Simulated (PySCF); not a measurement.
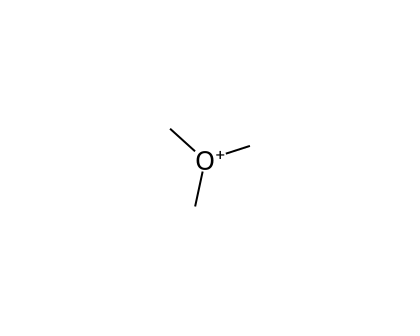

Figure made from data computed with PySCF.

2D structure. Charge +1, singlet.

Give its SMILES.

Answer. C[O+](C)C

Give the formula, hydrogens included.

Answer. C3H9O, charge +1.

An optimisation with PBE0-D3(BJ)/def2-SVP gave a structure of which point group?

Answer. C3v.

Cost: the PBE0-D3(BJ)/def2-SVP geometry optimisation behind this (13 atoms in its input) took 30 s (wall time) on one thread of Intel Xeon Platinum 8488C, with a peak memory of 0.42 GiB. The host was shared with other jobs.
